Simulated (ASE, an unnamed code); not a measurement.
# How settings change the result for rock-salt NiO, an end member of the MnO–NiO series (512 atoms)

Aim: see how far forces, energy and pressure of rock-salt NiO, an end member of the MnO–NiO series (512 atoms) move when the settings change, and what each change costs. A setting counts as converged where the r.m.s. difference of forces stays under 1 % of the r.m.s. force.

Method: Kohn-Sham DFT, PBE, PAW (set soft_2), plane waves, in the unnamed code.

## Step 1: Set-up

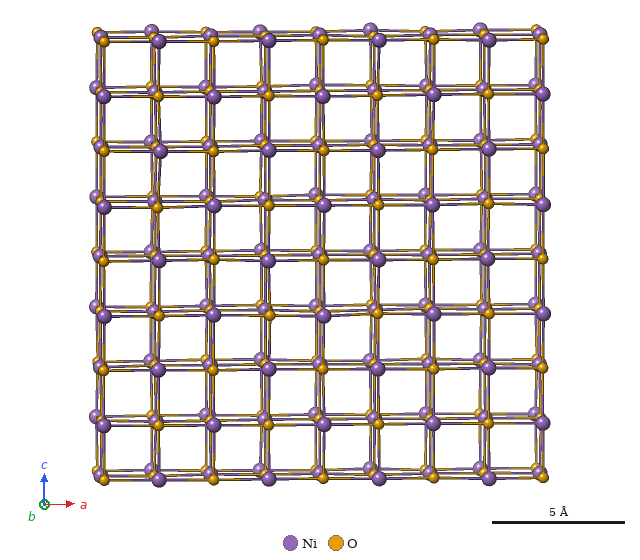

Start, viewed in part; nickel purple, oxygen orange. Drawn is a slice 5 Å thick, seen along the normal of the ac plane.

The cell holds 512 atoms: 256 Ni and 256 O. Cell: a = 16.708 Å, b = 16.708 Å, c = 16.708 Å, α = 90.0°, β = 90.0°, γ = 90.0°. It derives from NiO. Rock-salt MnO, 4 x 4 x 4 conventional cells, 256 of 256 Mn sites given to Ni at random (x = 1.000), lattice by Vegard's rule (a = 4.177 Å); not relaxed, displaced by a Gaussian of 0.02 Å.

What the set-up can't give: Without a Hubbard term or exact exchange, open shells on Ni are likely too delocalised. The Brillouin zone is sampled at Γ only, in a cell whose shortest periodic width is 17 Å.

## Step 2: Plane-wave single point

The first run fixes the reference, at a cutoff of 420 eV.

Input file input.yaml:

```yaml
crystal:
  lattice:
    - [16.708, 0.0, 0.0]
    - [0.0, 16.708, 0.0]
    - [0.0, 0.0, 16.708]
  atoms:
    - { symbol: Ni, position: [0.99916, 0.9973, 0.99943], spin: -2.0 }
    - { symbol: O, position: [0.1265, 0.00051, 0.9995] }
    - { symbol: Ni, position: [0.0006, 0.12512, 0.12277], spin: 2.0 }
    - { symbol: O, position: [0.12615, 0.12597, 0.12444] }
    - { symbol: Ni, position: [0.12437, 0.99823, 0.12551], spin: -2.0 }
    - { symbol: O, position: [0.99969, 0.99903, 0.12655] }
    - { symbol: Ni, position: [0.12585, 0.12566, 0.0013], spin: 2.0 }
    - { symbol: O, position: [0.99927, 0.12549, 0.99578] }
    - { symbol: Ni, position: [0.00081, 0.99775, 0.25064], spin: 2.0 }
    - { symbol: O, position: [0.12355, 0.00198, 0.25005] }
    - { symbol: Ni, position: [0.99924, 0.12495, 0.37583], spin: 2.0 }
    - { symbol: O, position: [0.12367, 0.12368, 0.3758] }
    - { symbol: Ni, position: [0.12567, 0.00104, 0.37511], spin: 2.0 }
    - { symbol: O, position: [0.99974, 9.0e-05, 0.37648] }
    - { symbol: Ni, position: [0.1232, 0.12424, 0.25155], spin: -2.0 }
    - { symbol: O, position: [0.99927, 0.12444, 0.2506] }
    - { symbol: Ni, position: [0.00086, 0.99995, 0.49992], spin: 2.0 }
    - { symbol: O, position: [0.12562, 0.00057, 0.49998] }
    - { symbol: Ni, position: [0.99945, 0.12493, 0.6234], spin: 2.0 }
    - { symbol: O, position: [0.12458, 0.12577, 0.62557] }
    - { symbol: Ni, position: [0.12464, 0.00192, 0.62508], spin: -2.0 }
    - { symbol: O, position: [0.99987, 0.99898, 0.62768] }
    - { symbol: Ni, position: [0.12458, 0.12421, 0.49927], spin: 2.0 }
    - { symbol: O, position: [0.00026, 0.12408, 0.50154] }
    - { symbol: Ni, position: [0.99901, 0.99878, 0.75064], spin: -2.0 }
    - { symbol: O, position: [0.12507, 0.00075, 0.74953] }
    - { symbol: Ni, position: [0.00118, 0.12537, 0.87522], spin: -2.0 }
    - { symbol: O, position: [0.12485, 0.12605, 0.87216] }
    - { symbol: Ni, position: [0.12227, 0.00162, 0.87624], spin: 2.0 }
    - { symbol: O, position: [0.99844, 0.00033, 0.87361] }
    - { symbol: Ni, position: [0.12421, 0.1243, 0.75012], spin: -2.0 }
    - { symbol: O, position: [1.0e-05, 0.12506, 0.74991] }
    [... 474 atom lines left out ...]
    - { symbol: Ni, position: [0.75114, 0.87599, 0.87696], spin: 2.0 }
    - { symbol: O, position: [0.87546, 0.87527, 0.87625] }
    - { symbol: Ni, position: [0.87414, 0.75112, 0.87286], spin: -2.0 }
    - { symbol: O, position: [0.75106, 0.753, 0.87313] }
    - { symbol: Ni, position: [0.87573, 0.87556, 0.7494], spin: 2.0 }
    - { symbol: O, position: [0.74802, 0.87412, 0.74992] }
magnetization:
  spin_polarized: true
kpoints:
  mp_grid: { grid: [1, 1, 1] }
hamiltonian:
  xc: pbe
scf:
  occupations: { method: fermi_dirac, width: 0.025 }
output:
  forces: true
  stress: true
  populations: intrinsic
  dos:
    method: { smearing: { sigma: 0.1 } }
    de: 0.1
    projected: { site_lists: { Ni: [Ni], O: [O] } }
  eigenvalues: true
  write_density: true
  write_potential: true
  volumetric_format: npy
  elf: true
```

On the command line:

```console
dft run input.yaml --threads 32 --pin off --max-ram 143360MiB --backend cuda --events-out ev --progress --plain --runs-dir out
```

Numbers of over 12 decimals in the logs are rounded to 6 here.

The program printed:

```text
Engine: dft, aarch64-unknown-linux-gnu
Pseudopotentials: kind: paw
Pseudopotential: Ni, paw, valence charge 18, recommended cutoff 420 eV (normal), Ni.paw
Pseudopotential: O, paw, valence charge 6, recommended cutoff 420 eV (normal), O.paw
[... 5 lines on functional and potentials left out ...]
device memory: the entry about to start is reckoned to put 64.4 GiB on a device that reports 182.5 GiB free
GPU FFT provider: cuFFT
GPU libraries: cuBLAS 13.8.1, cuFFT 12.4.0, cuSOLVER 12.3.2
GPU matrix products: emulated (plane waves: as basis.precision tells), large ones in fixed point in workspaces of 1.00 GiB
Crystal: 512 atoms, lattice volume = 4664.160 Å³
Basis set: ecut = 420 eV, 91287 PW (Γ), exchange–correlation on 240×240×240 points (8 copies of the dense FFT grid, shifted against one another)
Bands: 3994, of which v1, the nominal top of the filled ones, is band 3072 counted from 1 (3071 counted from 0)
Symmetry: 1 space group operations
Space group: P1 (ITA 1), of the structure as read, at distance tolerance 1.7e-4 Å
Magnetic group: BNS 1.1 (UNI 1), of the structure as read, at distance tolerance 1.7e-4 Å
k-points: 1
[... 5 lines on functional and potentials left out ...]
Initial density: superposition of atomic densities (chi_scale 0.1, normalization cell, long waves kept (reshape's long-wave potential 0.07 eV rms))
Starting moments: Σ|m| = 512 μB on 256 of 512 sites
Initial wavefunctions: pseudopotential atomic-orbital guess
GPU buffer pool allocated for 1728000 grid points (all kernels)
GPU transforms: local potential and band sums: pruned to the plane-wave sphere, on 120×120×120
Functional: x = pbe(κ = 0.804, μ = 0.219515), c = pbe(β = 0.066725)
SCF iter   1: F=—  HF=-1640642.669522 eV  |F-HF|=—  |Δ(HF+E_count)|=         —  Δρ=2.81e-1 (↑2.81e-1 ↓2.70e-1)  dr2=6.83e3  dr2_m=1.23e3  M=-5.526 μB ∫|m|=110.386 μB  β_m=0.30  ethr=3.10e-3  ⟨swp⟩=5.0  Hψ=25299  notcnv=0  defer=160
preconditioner: auto → Kerker (q_TF=auto, 2.857 Å⁻¹)  [metal: Δε(μ)=0.006 eV  Ē_g=13.143 eV  σ=0.025 eV  W_gap=0.06  n_scr=1838 (ndim 8)  ℏωp=34.8 eV  f_vac=0.000  D(μ)=273.02/eV (n_scr^D=2720)]
spin=Collinear: Kerker preconditioning applied to the charge; magnetization (m = ρ↑ − ρ↓) channel mixes plain (no charge-response kernel on spin).
SCF iter   2: F=—  HF=-1639877.333969 eV  |F-HF|=—  |Δ(HF+E_count)|=    7.65e2  Δρ=6.50e-2 (↑6.50e-2 ↓6.49e-2)  dr2=1.53e2  dr2_m=6.33e1  M=-13.423 μB ∫|m|=318.736 μB  β_m=0.30  ethr=3.10e-3  ⟨swp⟩=4.0  Hψ=18174  notcnv=0  defer=1492
spin-set hold released at iteration 2 (site moments show no strong build): the magnetisation degrees of freedom join the quasi-Newton model from the next iteration; the mixer history was kept
SCF iter   3: F=—  HF=-1639853.137531 eV  |F-HF|=—  |Δ(HF+E_count)|=    2.42e1  Δρ=4.82e-2 (↑4.82e-2 ↓4.67e-2)  dr2=1.54e2  dr2_m=4.19e1  M=-13.466 μB ∫|m|=307.667 μB  β_m=0.30  ethr=2.50e-3  ⟨swp⟩=4.5  Hψ=15595  notcnv=0  defer=1453
SCF iter   4: F=—  HF=-1639866.207333 eV  |F-HF|=—  |Δ(HF+E_count)|=    1.31e1  Δρ=6.52e-2 (↑6.40e-2 ↓6.52e-2)  dr2=8.12e2  dr2_m=1.89e1  M=-12.142 μB ∫|m|=322.207 μB  β_m=0.09  ethr=2.50e-3  ⟨swp⟩=8.5  Hψ=15344  notcnv=0  defer=1484  recentre
SCF iter   5: F=—  HF=-1639856.081050 eV  |F-HF|=—  |Δ(HF+E_count)|=    1.01e1  Δρ=3.93e-2 (↑3.93e-2 ↓3.39e-2)  dr2=8.05e1  dr2_m=2.24e1  M=-12.794 μB ∫|m|=322.426 μB  β_m=0.17  ethr=2.50e-3  ⟨swp⟩=5.5  Hψ=15771  notcnv=0  defer=1459
SCF iter   6: F=—  HF=-1639865.633385 eV  |F-HF|=—  |Δ(HF+E_count)|=    9.55e0  Δρ=2.42e-2 (↑2.42e-2 ↓2.04e-2)  dr2=3.89e1  dr2_m=1.04e1  M=-13.793 μB ∫|m|=347.936 μB  β_m=0.40  ethr=1.31e-3  ⟨swp⟩=5.5  Hψ=10633  notcnv=0  defer=1475
SCF iter   7: F=—  HF=-1639876.103426 eV  |F-HF|=—  |Δ(HF+E_count)|=    1.05e1  Δρ=2.75e-2 (↑2.75e-2 ↓2.72e-2)  dr2=7.00e1  dr2_m=1.27e1  M=-13.562 μB ∫|m|=369.127 μB  β_m=0.45  ethr=6.32e-4  ⟨swp⟩=2.5  Hψ=18683  notcnv=0  defer=1518
SCF iter   8: F=—  HF=-1639885.469404 eV  |F-HF|=—  |Δ(HF+E_count)|=    9.37e0  Δρ=3.64e-2 (↑3.64e-2 ↓2.95e-2)  dr2=1.29e2  dr2_m=1.48e1  M=-14.495 μB ∫|m|=388.476 μB  β_m=0.40  ethr=6.32e-4  ⟨swp⟩=5.0  Hψ=22743  notcnv=0  defer=1537
SCF iter   9: F=—  HF=-1639885.145774 eV  |F-HF|=—  |Δ(HF+E_count)|=   3.24e-1  Δρ=2.35e-2 (↑2.35e-2 ↓2.26e-2)  dr2=6.76e1  dr2_m=6.02e0  M=-15.514 μB ∫|m|=396.616 μB  β_m=0.35  ethr=6.32e-4  ⟨swp⟩=4.5  Hψ=22462  notcnv=0  defer=1575
SCF iter  10: F=—  HF=-1639884.383744 eV  |F-HF|=—  |Δ(HF+E_count)|=   7.62e-1  Δρ=2.13e-2 (↑2.13e-2 ↓1.98e-2)  dr2=6.19e1  dr2_m=4.76e0  M=-16.519 μB ∫|m|=400.676 μB  β_m=0.30  ethr=6.32e-4  ⟨swp⟩=4.0  Hψ=22193  notcnv=0  defer=1579
[...]
SCF iter  36: F=—  HF=-1639885.835422 eV  |F-HF|=—  |Δ(HF+E_count)|=   3.32e-6  Δρ=2.85e-5 (↑2.85e-5 ↓2.83e-5)  dr2=6.57e-5  dr2_m=2.27e-5  M=-15.977 μB ∫|m|=416.064 μB  β_m=0.72  ethr=1.24e-9  ⟨swp⟩=1.5  Hψ=6343  notcnv=0  defer=1646
SCF iter  37: F=—  HF=-1639885.835443 eV  |F-HF|=—  |Δ(HF+E_count)|=   2.06e-5  Δρ=2.45e-5 (↑2.17e-5 ↓2.45e-5)  dr2=6.88e-5  dr2_m=3.00e-6  M=-15.977 μB ∫|m|=416.046 μB  β_m=0.56  ethr=1.07e-9  ⟨swp⟩=2.0  Hψ=12475  notcnv=0  defer=1646
SCF iter  38: F=—  HF=-1639885.835433 eV  |F-HF|=—  |Δ(HF+E_count)|=   9.17e-6  Δρ=8.19e-6 (↑8.19e-6 ↓7.09e-6)  dr2=1.46e-5  dr2_m=7.24e-7  M=-15.976 μB ∫|m|=416.055 μB  β_m=0.50  ethr=1.07e-9  ⟨swp⟩=2.0  Hψ=12249  notcnv=0  defer=1646
SCF iter  39: F=—  HF=-1639885.835433 eV  |F-HF|=—  |Δ(HF+E_count)|=   4.55e-7  Δρ=3.56e-6 (↑3.56e-6 ↓3.45e-6)  dr2=6.66e-6  dr2_m=1.31e-7  M=-15.977 μB ∫|m|=416.054 μB  β_m=0.49  ethr=2.37e-10  ⟨swp⟩=2.0  Hψ=11482  notcnv=0  defer=1646
SCF iter  40: F=—  HF=-1639885.835431 eV  |F-HF|=—  |Δ(HF+E_count)|=   1.62e-6  Δρ=2.16e-6 (↑2.01e-6 ↓2.16e-6)  dr2=3.31e-6  dr2_m=7.05e-8  M=-15.977 μB ∫|m|=416.053 μB  β_m=0.59  ethr=1.08e-10  ⟨swp⟩=2.0  Hψ=7336  notcnv=0  defer=1646
SCF iter  41: F=—  HF=-1639885.835431 eV  |F-HF|=—  |Δ(HF+E_count)|=   8.89e-8  Δρ=3.41e-6 (↑2.99e-6 ↓3.41e-6)  dr2=2.37e-6  dr2_m=7.22e-8  M=-15.977 μB ∫|m|=416.053 μB  β_m=0.48  ethr=5.39e-11  ⟨swp⟩=2.0  Hψ=12341  notcnv=0  defer=1646
SCF iter  42: F=—  HF=-1639885.835431 eV  |F-HF|=—  |Δ(HF+E_count)|=   1.40e-7  Δρ=1.77e-6 (↑1.69e-6 ↓1.77e-6)  dr2=1.11e-6  dr2_m=2.84e-8  M=-15.977 μB ∫|m|=416.054 μB  β_m=0.47  ethr=3.86e-11  ⟨swp⟩=2.0  Hψ=12179  notcnv=0  defer=1646
SCF iter  43: F=—  HF=-1639885.835431 eV  |F-HF|=—  |Δ(HF+E_count)|=   6.64e-8  Δρ=1.23e-6 (↑1.23e-6 ↓1.16e-6)  dr2=5.49e-7  dr2_m=1.52e-8  M=-15.977 μB ∫|m|=416.054 μB  β_m=0.48  ethr=1.80e-11  ⟨swp⟩=2.0  Hψ=12125  notcnv=0  defer=1646
SCF iter  44: F=—  HF=-1639885.835430 eV  |F-HF|=—  |Δ(HF+E_count)|=   6.92e-7  Δρ=8.27e-7 (↑8.07e-7 ↓8.27e-7)  dr2=1.62e-7  dr2_m=4.67e-9  M=-15.977 μB ∫|m|=416.054 μB  β_m=0.44  ethr=8.93e-12  ⟨swp⟩=2.0  Hψ=12125  notcnv=0  defer=1646
SCF iter  45: F=-1639885.835430 eV  HF=-1639885.835430 eV  |F-HF|=9.08e-8  |Δ(HF+E_count)|=   7.45e-9  Δρ=6.29e-7 (↑6.29e-7 ↓6.24e-7)  dr2=9.47e-8  dr2_m=3.84e-9  M=-15.977 μB ∫|m|=416.054 μB  ethr=1.63e-12  ⟨swp⟩=13.5  Hψ=64412  notcnv=0
SCF 1 converged in 45 iterations: F = -1639885.835430 eV  dr2 = 9.47e-8
  greatest PAW one-centre occupation: 1.002 electrons in one spin orbital (limit 2), on the Ni atom at site 272 (counted from 0), in its partial waves of l = 1
SCF converged after 45 iterations
Magnetization: -15.9767 μB (3064.0116 up, 3079.9884 down)
Absolute magnetization: 416.4753 μB (∫|ρ↑−ρ↓|, with the PAW one-centre terms)
Spin contamination: 203.3914 ħ² per cell (⟨S²⟩ above its minimum at these occupations)
Per-site moments (μB) at R_I (Å): [(-1.472943, 0.853268), (-0.097670, 0.849977), (1.404727, 0.865393), (-0.00935374, 0.847048), (-1.408025, 0.858348), [...]
Free energy (F): -1639885.835430 eV
Harris-Foulkes:  -1639885.835430 eV  (|F-HF|=9.08e-8)
Internal energy: -1639885.814264 eV  (E = F + TS)
E sigma→0 (E₀):  -1639885.824847 eV
Entropy (-TS):   -0.021166 eV (-0.041 meV/atom)
Fermi energy:    14.397782 eV
--- Per-component energies (eV) ---
  E_band       = -83778.591372
  E_kinetic    = 115724.661911
  E_local      = -1024269.033913  (includes V_loc(G=0)·N_el)
  E_nonlocal   = 177303.064394
  E_hartree    = 422007.305981
  E_xc         = -39959.484970
  E_vxc        = -51260.338403  (∫ρ·V_xc dr)
  E_paw        = -458773.185814  (= ΣΔE_a)
  E_vpaw       = -145292.327586  (= ΣTr[D̂ρ^β])
  E_aug_tail   = 0.795232  (compensation charges beyond the density's cutoff)
  E_ewald      = -831919.937084
  E_smearing   = -0.021166  (= −TS)
  E_closure    = 0.000000  (closes the sum)
  Σ components = -1639885.835430   (vs F -1639885.835430, Δ=0.00e0)
--- Forces (eV/Å), atoms counted from 1 ---
[... 512 lines of forces left out ...]
  max |Σ_I F_I| component: 9.80e-5 eV/Å
--- Stress (GPa, compression-positive) ---
        4.528011       0.012160       0.002267
        0.012160       4.571466       0.015699
        0.002267       0.015699       4.569931
  P = ⅓ Tr σ = 4.5565 GPa (45.565 kbar)
--- Band table (eV) ---
[... left out ...]
--- intrinsic populations: 512 sites ---
  site symbol       q [e]    m [muB]
[... 512 lines, one an atom, left out ...]
  spilling = 0.000000 (of n_electrons = 6144.000000)
```

Run time: 55 s. Hardware: 1 × NVIDIA GB200 with 32 threads of Arm Neoverse V2, shared host; peak memory 5.6 GiB.

In the SCF lines HF is the Harris–Foulkes energy and dr2 the Hartree energy of the density residual, in eV; the loop may stop once dr2 is under the threshold and the program's other checks hold. Hψ counts applications of the Hamiltonian.

That memory is the host's; the program planned up to 64.4 GiB on the GPU. Forces of this run were stored rounded, and per-atom blocks of the log weren't kept.

The program notes that starting moments were not kept and the stability of the SCF solution was not settled.

Read from the output:

```yaml
free_energy: -1639885.8354 eV
free_energy_per_atom: -3202.9020 eV/atom
scf_cycles: 45
pressure: 4.556 GPa
r_m_s_force_component: 0.2031 eV/Å
longest_force: 0.7783 eV/Å
fermi_energy: 14.4 eV
levels_partly_filled_by_over_2_per_cent: 4
total_moment: -15.98 μB
absolute_moment: 416.5 μB
```

The r.m.s. force component of 0.20 eV/Å and the pressure of 4.6 GPa set the scale for the differences below.

## Step 3: Dispersion D3(BJ)+ATM

Semilocal functionals miss long-range dispersion, so a term for it is added. Such a term doesn't depend on the density, so the levels stay.

This step: Kohn-Sham DFT, PBE+D3(BJ) with three-body term, PAW (set soft_2), plane waves (unnamed code).

input.yaml, the sections that differ from step 2:

```yaml
hamiltonian:
  xc: pbe
  dispersion: d3bjatm
output:
  forces: true
  stress: true
  populations: true
  dos:
    method: { smearing: { sigma: 0.08 } }
    de: 0.1
    projected: { site_lists: { Ni: [Ni], O: [O] } }
  eigenvalues: true
# crystal, magnetization, kpoints, scf: as in step 2
```

The program printed:

```text
[...]
GPU FFT provider: cuFFT
GPU libraries: cuBLAS 13.8.1, cuFFT 12.4.0, cuSOLVER 12.3.2
[...]
Crystal: 512 atoms, lattice volume = 4664.160 Å³
Basis set: ecut = 420 eV, 91287 PW (Γ), exchange–correlation on 240×240×240 points (8 copies of the dense FFT grid, shifted against one another)
Bands: 3994, of which v1, the nominal top of the filled ones, is band 3072 counted from 1 (3071 counted from 0)
Symmetry: 1 space group operations
[...]
k-points: 1
[...]
Starting moments: Σ|m| = 512 μB on 256 of 512 sites
[...]
GPU buffer pool allocated for 1728000 grid points (all kernels)
[...]
SCF iter   1: F=—  HF=-1640766.886245 eV  |F-HF|=—  |Δ(HF+E_count)|=         —  Δρ=2.81e-1 (↑2.81e-1 ↓2.70e-1)  dr2=6.83e3  dr2_m=1.23e3  M=-5.526 μB ∫|m|=110.386 μB  β_m=0.30  ethr=3.10e-3
[...]
SCF iter   4: F=—  HF=-1639990.424056 eV  |F-HF|=—  |Δ(HF+E_count)|=    1.31e1  Δρ=6.52e-2 (↑6.40e-2 ↓6.52e-2)  dr2=8.12e2  dr2_m=1.89e1  M=-12.142 μB ∫|m|=322.207 μB  β_m=0.09  ethr=2.50e-3
[...]
SCF iter  44: F=—  HF=-1640010.052153 eV  |F-HF|=—  |Δ(HF+E_count)|=   6.92e-7  Δρ=8.27e-7 (↑8.07e-7 ↓8.27e-7)  dr2=1.62e-7  dr2_m=4.67e-9  M=-15.977 μB ∫|m|=416.054 μB  β_m=0.44  ethr=8.93e-12
SCF iter  45: F=-1640010.052153 eV  HF=-1640010.052153 eV  |F-HF|=8.87e-8  |Δ(HF+E_count)|=   7.22e-9  Δρ=6.29e-7 (↑6.29e-7 ↓6.25e-7)  dr2=9.48e-8  dr2_m=3.84e-9  M=-15.977 μB ∫|m|=416.054 μB  ethr=1.63e-12
SCF 1 converged in 45 iterations: F = -1640010.052153 eV  dr2 = 9.48e-8
[...]
SCF converged after 45 iterations
Magnetization: -15.9767 μB (3064.0116 up, 3079.9884 down)
Absolute magnetization: 416.4753 μB (∫|ρ↑−ρ↓|, with the PAW one-centre terms)
[...]
Per-site moments (μB) at R_I (Å): [(-1.472943, 0.853268), (-0.097670, 0.849977), (1.404727, 0.865393), (-0.00935374, 0.847048), (-1.408025, 0.858348), [...]
Free energy (F): -1640010.052153 eV
[...]
Internal energy: -1640010.030987 eV  (E = F + TS)
E sigma→0 (E₀):  -1640010.041570 eV
Entropy (-TS):   -0.021166 eV (-0.041 meV/atom)
Fermi energy:    14.397782 eV
[...]
Σ components = -1640010.052153   (vs F -1640010.052153, Δ=0.00e0)
--- Forces (eV/Å), atoms counted from 1 ---
[... 512 lines of forces left out ...]
  max |Σ_I F_I| component: 9.90e-5 eV/Å
--- Stress (GPa, compression-positive) ---
        1.802977       0.012270       0.002285
        0.012270       1.845999       0.015759
        0.002285       0.015759       1.843921
  P = ⅓ Tr σ = 1.8310 GPa (18.310 kbar)
--- Band table (eV) ---
[... left out ...]
--- Löwdin populations: 512 sites ---
  site symbol       q [e]    m [muB]
[... 512 lines, one an atom, left out ...]
  spilling = 0.004601 (of n_electrons = 6144.000000)
```

Run time: 56 s. Hardware: 1 × NVIDIA GB200 with 32 threads; peak memory 5.6 GiB.

That memory is the host's; the program planned up to 64.4 GiB on the GPU.

Forces differ from the reference by 3.0 meV/Å r.m.s., 1.5 % of their size; the pressure by -2.7 GPa.

(Continued in part 2 of 3.)

[Logs are printed without paths, hosts, clocks, repeated set-up lines and the standing remarks that a program may print on its own settings, such as how far it seeks lower states.]

[Hosts, paths, dates, database ids (printed as entryN), source tags and the programs' standing remarks are cut or masked in the printed files.]
